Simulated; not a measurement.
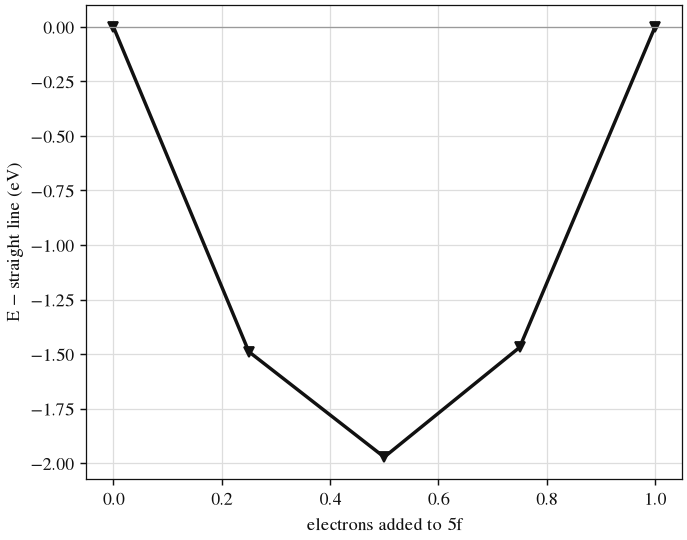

Computed with the in-house radial solver: scalar-relativistic Kohn-Sham, r2SCAN, spin-polarised, spherical densities, finite nucleus. The occupation of the 5f shell is varied from Es⁴⁺ ([Rn] 5f9 (high spin)) to Es³⁺ ([Rn] 5f10 (high spin)), with spherical fractional occupations. The plot shows the total energy less the straight line between the end points.

Q: Is the energy convex or concave in the occupation, and by how much?

A: The curve is convex (below the straight line), with the largest deviation among the points computed, −1.97 eV, at 0.5. The end points differ by 39.8 eV, the energy to take the electron out. Convexity is the mark of the delocalisation error, which puts fractional charges too low; for p, d and f shells the spherical spreading of the fraction adds to it.

Cost: 5 timed runs behind this needed 0.39 to 0.42 s of wall time each (median 0.42 s), on one thread (processor not recorded).
